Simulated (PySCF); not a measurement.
Geometry relaxation of CH$_{3}$BClF (part 2 of 2)

CH$_{3}$BClF; RKS PBE0-D4/def2-TZVP, density fitting (PySCF 2.14.0). The geometry is a transition state displaced along its imaginary mode. The reaction was set up to form Cl2–H4 and to break B1–Cl2 and C3–H4 (atoms counted from 1 in the order of the input); sticks are drawn by distance alone.

Geometry of the input (Å):
```
B  -0.6928  -0.4782  0.3200
Cl 0.8091  -0.7338  -1.9672
C  -0.0516  0.7084  0.6685
H  1.0414  -0.2870  -0.9357
F  -1.2998  -1.6100  0.1584
H  -0.1481  0.9009  1.7140
H  0.3417  1.4997  0.0419
```

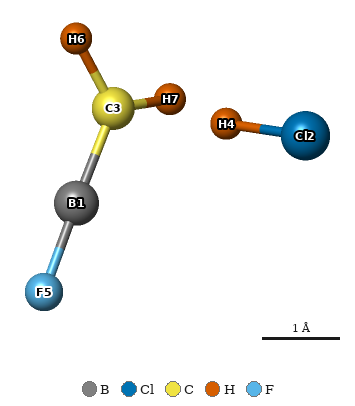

Figure 1. The geometry at step 23 of the log (ball-and-stick view, seen at a tilt; atoms are numbered from 1 in the order of the input).

**Trajectory as extended XYZ, continued**
```
7
Properties=species:S:1:pos:R:3:forces:R:3 step=12 energy=-16994.84393
B    -0.9114   -0.4427    0.3670    0.0664   0.1784  -0.0037
Cl    1.3712   -0.8482   -2.0401    0.0169   0.0630   0.1892
C    -0.1669    0.6834    0.6667    0.0117   0.1298  -0.0824
H     1.1211   -0.3640   -0.8457   -0.0164  -0.0378  -0.1649
F    -1.5518   -1.5046    0.0939   -0.1383  -0.2236  -0.0365
H     0.1805    0.8516    1.6786    0.0857   0.0003   0.0094
H    -0.0575    1.5086   -0.0325   -0.0258  -0.1104   0.0878
7
Properties=species:S:1:pos:R:3:forces:R:3 step=13 energy=-16994.83986
B    -0.9757   -0.4310    0.3640    0.2507   0.1796   0.0812
Cl    1.4654   -0.8134   -2.0083   -0.1684   0.2178   0.6041
C    -0.1388    0.6446    0.6345    0.2564   0.1506   0.5203
H     1.0377   -0.3434   -0.8267    0.1615  -0.1917  -0.5713
F    -1.6640   -1.4647    0.0922   -0.1111  -0.0576  -0.0073
H     0.3534    0.7529    1.6269   -0.3898  -0.0903  -0.8895
H    -0.0929    1.4987   -0.0464   -0.0001  -0.2086   0.2624
7
Properties=species:S:1:pos:R:3:forces:R:3 step=14 energy=-16994.85605
B    -0.9861   -0.4233    0.3518    0.1898   0.1275   0.0130
Cl    1.4642   -0.8373   -1.9753   -0.0017   0.0831   0.2460
C    -0.1517    0.6529    0.6265   -0.1293  -0.2173   0.1354
H     1.1087   -0.3544   -0.7988   -0.0073  -0.0869  -0.2471
F    -1.6768   -1.4597    0.0839   -0.0282   0.0420   0.0253
H     0.2617    0.7997    1.6194    0.0041  -0.0633  -0.0526
H    -0.0382    1.4770   -0.0609   -0.0283   0.1149  -0.1202
7
Properties=species:S:1:pos:R:3:forces:R:3 step=15 energy=-16994.85582
B    -0.9330   -0.4552    0.3583   -0.2799  -0.2653  -0.0759
Cl    1.4233   -0.7863   -2.0113    0.0730  -0.0248  -0.0381
C    -0.1472    0.6417    0.6379    0.1119   0.4737  -0.1172
H     1.0631   -0.3124   -0.8442   -0.0355   0.0170   0.0158
F    -1.6190   -1.4992    0.1043    0.0401   0.0256   0.0028
H     0.2739    0.7536    1.6309    0.0913   0.0505  -0.0523
H    -0.0903    1.5012   -0.0365   -0.0018  -0.2769   0.2646
7
Properties=species:S:1:pos:R:3:forces:R:3 step=16 energy=-16994.86618
B    -0.9815   -0.4326    0.3643   -0.1338  -0.0775  -0.0713
Cl    1.4977   -0.8365   -1.9591   -0.0449   0.1011   0.2716
C    -0.1448    0.6437    0.6022    0.0396   0.0500   0.1333
H     1.0524   -0.3417   -0.8116    0.0631  -0.1080  -0.2804
F    -1.7078   -1.4542    0.1278    0.0807   0.0852   0.0398
H     0.3228    0.7630    1.5766    0.0167  -0.0139  -0.1287
H    -0.0803    1.4860   -0.0783   -0.0219  -0.0355   0.0359
7
Properties=species:S:1:pos:R:3:forces:R:3 step=17 energy=-16994.86288
B    -1.0688   -0.3889    0.3672    0.5264   0.3258   0.1177
Cl    1.5711   -0.8692   -1.9053    0.0255   0.0285   0.1174
C    -0.1358    0.6355    0.5772   -0.2978  -0.4552   0.3210
H     1.0785   -0.3685   -0.7887   -0.0402  -0.0410  -0.1385
F    -1.8284   -1.3886    0.1393    0.0485   0.1848   0.0380
H     0.4029    0.7365    1.5298   -0.2626  -0.0856  -0.4630
H    -0.0858    1.4758   -0.1049    0.0011   0.0442   0.0075
7
Properties=species:S:1:pos:R:3:forces:R:3 step=18 energy=-16994.87478
B    -1.0407   -0.4097    0.3649    0.0857   0.0168  -0.0371
Cl    1.5977   -0.8586   -1.8985   -0.0731   0.1211   0.2967
C    -0.1647    0.6419    0.5722    0.1247   0.0117   0.2811
H     1.0712   -0.3439   -0.7935    0.0573  -0.1259  -0.3000
F    -1.7762   -1.4230    0.1411   -0.0786  -0.0414   0.0115
H     0.3672    0.7410    1.5202   -0.0974  -0.0272  -0.2382
H    -0.1221    1.4885   -0.1007   -0.0186   0.0466  -0.0138
7
Properties=species:S:1:pos:R:3:forces:R:3 step=19 energy=-16994.87857
B    -1.0212   -0.4038    0.3786   -0.1314  -0.0782  -0.0368
Cl    1.5623   -0.8709   -1.9203   -0.0363   0.0594   0.1622
C    -0.1358    0.6436    0.5745   -0.0994  -0.0128  -0.0177
H     1.0200   -0.3593   -0.8270    0.0624  -0.0634  -0.1675
F    -1.7936   -1.3995    0.1742    0.1311   0.1362   0.0337
H     0.3989    0.7418    1.5106    0.0855  -0.0160   0.0120
H    -0.1057    1.4958   -0.0955   -0.0107  -0.0241   0.0133
7
Properties=species:S:1:pos:R:3:forces:R:3 step=20 energy=-16994.88564
B    -1.0454   -0.3912    0.3814   -0.1965  -0.1599  -0.0592
Cl    1.6177   -0.8733   -1.8967    0.0093   0.0158   0.0610
C    -0.1478    0.6438    0.5600    0.1330   0.0812   0.1982
H     1.0268   -0.3553   -0.8396    0.0049  -0.0185  -0.0657
F    -1.8344   -1.3748    0.1864    0.0923   0.0868   0.0287
H     0.4383    0.7141    1.4748   -0.0398  -0.0140  -0.1663
H    -0.1369    1.5066   -0.0951   -0.0020   0.0090   0.0022
7
Properties=species:S:1:pos:R:3:forces:R:3 step=21 energy=-16994.88273
B    -1.1060   -0.3671    0.3944    0.2259   0.0682   0.0129
Cl    1.7617   -0.8914   -1.8238   -0.3379   0.2542   0.4678
C    -0.1556    0.6344    0.5223    0.1313   0.1968   0.0801
H     1.0165   -0.3457   -0.8492    0.2982  -0.2307  -0.4204
F    -1.9112   -1.3353    0.2267   -0.1353  -0.0796  -0.0068
H     0.5263    0.6660    1.3793   -0.2392   0.0056  -0.3475
H    -0.2095    1.5242   -0.1102    0.0570  -0.2149   0.2129
7
Properties=species:S:1:pos:R:3:forces:R:3 step=22 energy=-16994.88843
B    -1.1070   -0.3612    0.3861    0.3830   0.2214   0.0644
Cl    1.7382   -0.8878   -1.8346    0.1717  -0.1140  -0.1953
C    -0.1619    0.6386    0.5361   -0.1449   0.0912  -0.1617
H     1.0630   -0.3526   -0.8589   -0.1903   0.1138   0.2045
F    -1.8977   -1.3336    0.2085   -0.3425  -0.3032  -0.0603
H     0.4878    0.6759    1.3964    0.1150  -0.0118   0.1324
H    -0.1846    1.5201   -0.0951    0.0085   0.0024   0.0150
7
Properties=species:S:1:pos:R:3:forces:R:3 step=23 energy=-16994.88412
B    -1.0956   -0.3523    0.3867   -0.6057  -0.4287  -0.0941
Cl    1.7331   -0.9241   -1.8224    0.0335  -0.0116   0.0006
C    -0.1484    0.6492    0.5082    0.1784  -0.3701   0.5062
H     1.0312   -0.3825   -0.8533   -0.0293   0.0076  -0.0087
F    -1.9707   -1.2883    0.2487    0.5910   0.5268   0.0849
H     0.5245    0.6789    1.3665   -0.1283  -0.0557  -0.1896
H    -0.1424    1.5155   -0.1222   -0.0399   0.3331  -0.2986
7
Properties=species:S:1:pos:R:3:forces:R:3 step=24 energy=-16994.89649
B    -1.0988   -0.3621    0.3863   -0.0898  -0.1005  -0.0229
Cl    1.7503   -0.8910   -1.8201   -0.0444   0.0433   0.0890
C    -0.1529    0.6381    0.5161    0.1000   0.0549   0.1087
H     1.0214   -0.3516   -0.8614    0.0399  -0.0410  -0.0799
F    -1.9295   -1.3163    0.2312    0.0391   0.0467   0.0094
H     0.5256    0.6562    1.3656   -0.0491  -0.0049  -0.1102
H    -0.1826    1.5264   -0.1042    0.0036   0.0013   0.0057
7
Properties=species:S:1:pos:R:3:forces:R:3 step=25 energy=-16994.89796
B    -1.1202   -0.3503    0.3907    0.1116   0.0420   0.0088
Cl    1.7850   -0.9023   -1.7971   -0.0190   0.0222   0.0460
C    -0.1552    0.6377    0.5052   -0.0092  -0.0275   0.0630
H     1.0274   -0.3564   -0.8689    0.0045  -0.0181  -0.0328
F    -1.9594   -1.2964    0.2456   -0.0382  -0.0108  -0.0014
H     0.5477    0.6459    1.3338   -0.0563  -0.0135  -0.0856
H    -0.1954    1.5303   -0.1084    0.0057   0.0059   0.0020
7
Properties=species:S:1:pos:R:3:forces:R:3 step=26 energy=-16994.89919
B    -1.1296   -0.3458    0.3894    0.0445  -0.0039   0.0100
Cl    1.8102   -0.8976   -1.7768   -0.0162   0.0166   0.0302
C    -0.1591    0.6353    0.4958    0.0149   0.0509   0.0132
H     1.0203   -0.3503   -0.8772    0.0047  -0.0144  -0.0197
F    -1.9812   -1.2824    0.2546   -0.0322  -0.0155  -0.0073
H     0.5638    0.6258    1.3054   -0.0292  -0.0032  -0.0517
H    -0.2092    1.5379   -0.1044    0.0128  -0.0296   0.0256
7
Properties=species:S:1:pos:R:3:forces:R:3 step=27 energy=-16994.89974
B    -1.1387   -0.3351    0.3933    0.0087   0.0122  -0.0014
Cl    1.8259   -0.9032   -1.7507   -0.0268   0.0176   0.0270
C    -0.1611    0.6407    0.4840   -0.0098  -0.0397   0.0261
H     1.0037   -0.3511   -0.8822    0.0231  -0.0172  -0.0202
F    -2.0057   -1.2602    0.2723    0.0008  -0.0029  -0.0015
H     0.5816    0.6193    1.2728    0.0107  -0.0098   0.0046
H    -0.2134    1.5455   -0.1077   -0.0068   0.0413  -0.0343
7
Properties=species:S:1:pos:R:3:forces:R:3 step=28 energy=-16994.89975
B    -1.1390   -0.3312    0.3931   -0.0210  -0.0048   0.0011
Cl    1.8241   -0.8943   -1.7484    0.0260  -0.0199  -0.0314
C    -0.1594    0.6421    0.4845    0.0166   0.0088   0.0325
H     0.9979   -0.3467   -0.8857   -0.0213   0.0178   0.0306
F    -2.0105   -1.2526    0.2721    0.0158   0.0071  -0.0019
H     0.5899    0.6114    1.2687   -0.0230   0.0034  -0.0375
H    -0.2164    1.5524   -0.1016    0.0071  -0.0108   0.0068
7
Properties=species:S:1:pos:R:3:forces:R:3 step=29 energy=-16994.89985
B    -1.1410   -0.3283    0.3916   -0.0067  -0.0040   0.0005
Cl    1.8302   -0.8974   -1.7427    0.0009  -0.0020  -0.0017
C    -0.1622    0.6455    0.4835   -0.0051   0.0083   0.0020
H     1.0042   -0.3470   -0.8794   -0.0025   0.0022   0.0031
F    -2.0099   -1.2516    0.2699    0.0015  -0.0015  -0.0026
H     0.5844    0.6181    1.2685    0.0084  -0.0007   0.0013
H    -0.2176    1.5541   -0.1049    0.0035  -0.0006  -0.0023
7
Properties=species:S:1:pos:R:3:forces:R:3 step=30 energy=-16994.89986
B    -1.1417   -0.3243    0.3924    0.0054   0.0026   0.0013
Cl    1.8306   -0.8960   -1.7398   -0.0085   0.0036   0.0071
C    -0.1621    0.6489    0.4837    0.0074  -0.0019   0.0171
H     1.0023   -0.3449   -0.8782    0.0071  -0.0032  -0.0054
F    -2.0106   -1.2474    0.2704   -0.0056  -0.0060  -0.0020
H     0.5867    0.6211    1.2673   -0.0074  -0.0019  -0.0107
H    -0.2172    1.5570   -0.1050    0.0017   0.0083  -0.0071
7
Properties=species:S:1:pos:R:3:forces:R:3 step=31 energy=-16994.89987
B    -1.1408   -0.3205    0.3930    0.0085   0.0067   0.0003
Cl    1.8278   -0.8949   -1.7383    0.0006  -0.0025  -0.0018
C    -0.1619    0.6535    0.4848   -0.0011  -0.0067   0.0108
H     1.0017   -0.3430   -0.8759   -0.0006   0.0027   0.0022
F    -2.0087   -1.2442    0.2700   -0.0075  -0.0074  -0.0009
H     0.5860    0.6270    1.2688    0.0005  -0.0031  -0.0007
H    -0.2159    1.5604   -0.1056   -0.0004   0.0119  -0.0096
7
Properties=species:S:1:pos:R:3:forces:R:3 step=32 energy=-16994.89988
B    -1.1407   -0.3161    0.3933    0.0007   0.0011  -0.0015
Cl    1.8278   -0.8944   -1.7351    0.0015  -0.0030  -0.0020
C    -0.1622    0.6584    0.4850   -0.0082  -0.0020  -0.0008
H     1.0020   -0.3409   -0.8734   -0.0015   0.0035   0.0015
F    -2.0088   -1.2401    0.2704    0.0022   0.0021   0.0008
H     0.5859    0.6319    1.2686    0.0042  -0.0008   0.0033
H    -0.2165    1.5650   -0.1064    0.0012   0.0006  -0.0011
7
Properties=species:S:1:pos:R:3:forces:R:3 step=33 energy=-16994.89988
B    -1.1403   -0.3125    0.3937   -0.0035  -0.0029  -0.0016
Cl    1.8267   -0.8932   -1.7334    0.0012  -0.0026  -0.0014
C    -0.1626    0.6626    0.4858   -0.0007   0.0019  -0.0004
H     1.0016   -0.3383   -0.8718   -0.0011   0.0031   0.0008
F    -2.0078   -1.2370    0.2706    0.0018   0.0023   0.0010
H     0.5856    0.6362    1.2695    0.0013   0.0001   0.0014
H    -0.2163    1.5687   -0.1065    0.0009  -0.0003   0.0006
```

**Key numbers**

```csv
quantity,value
outcome,converged
total energy,−16994.8999 eV
largest force (length of the vector) at the end,0.005 eV/Å
hardware,"4 threads of Arm Neoverse V1, 23 GiB of memory available, shared host"
wall time,3.8 min (CPU time 14 min)
peak memory,1.4 GiB
```
